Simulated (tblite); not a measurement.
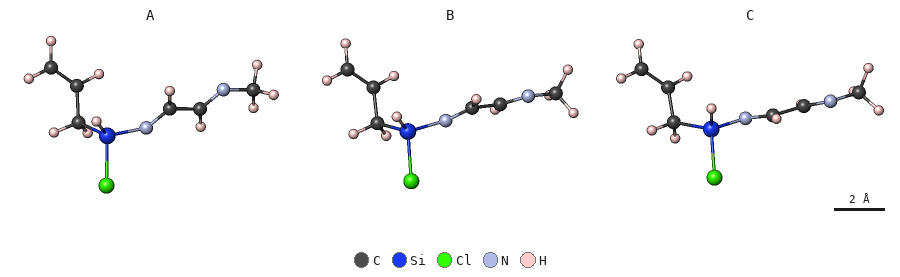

3 geometries from one relaxation of C₆H₁₁ClN₂Si, in shuffled order. The picture is a ball-and-stick view, seen at a tilt.

Theory: GFN2-xTB geometry optimisation, gas phase (tblite). 

> Order the frames from highest to lowest energy.

C, B, A. They are steps 0, 57, 151, at +45.9 kJ/mol, +4.02 kJ/mol relative to the last. The largest move after the best rigid fit is that of an H atom, 1.16 Å. Largest moves by element: H 1.16 Å, N 0.65 Å, Cl 0.51 Å, C 0.44 Å, Si 0.35 Å. Among the contacts that change: C–Si 1.853 → 1.911 Å, C–C 1.502 → 1.454 Å, H–Si 1.505 → 1.463 Å, C–N 1.454 → 1.421 Å. Among the angles between lasting bonds that change: Si–N–C 115.3° → 137.5°, N–Si–H 108.4° → 119.7°, C–N–C 113.9° → 120.8°. Among other motions, groups turn about N–Si by about 55°. Over 151 geometry steps the energy falls by 45.9 kJ/mol.

The GFN2-xTB geometry optimisation behind this (21 atoms in its input) needed 3.9 s of wall time on one thread of Intel Xeon at 2.7 GHz, with a peak memory of 0.18 GiB. The host was shared with other jobs.
